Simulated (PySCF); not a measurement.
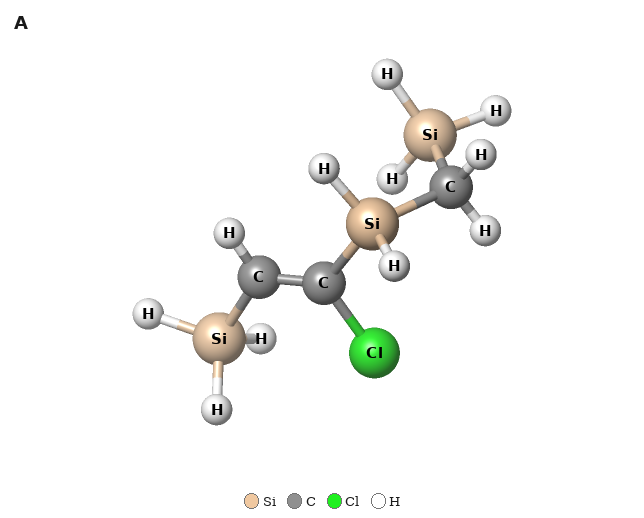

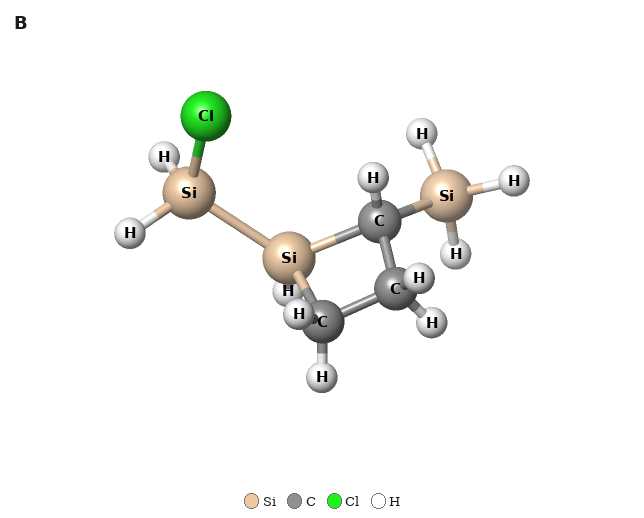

2 stationary structures of one formula. Geometries: GFN2-xTB. Electronic energies: B3LYP/def2-SVPD (PySCF 2.14.0), without zero-point energy. No frequency run is at hand to confirm each as a minimum. Each is one conformer, not always the lowest.

**How are they related?**

They are constitutional isomers of C3H11ClSi3: A `[SiH3]/C=C(\Cl)[SiH2]C[SiH3]`, B `[SiH3][C@@H]1CC[Si@H]1[SiH2]Cl`.

**Which structure is the most stable?**

B is lowest; A lies 110.2 kJ/mol above it.

The geometry is semi-empirical. Around Si such bond lengths and angles can be off by a tenth of an ångström or more and by several degrees, and values that hang on the shape move with them.

Time and hardware: two timed runs behind this (TDDFT B3LYP/def2-SVPD; inputs of 18 atoms) took 1.7 min of wall time each, on one thread of Arm Neoverse N1. The hosts were shared with other jobs.
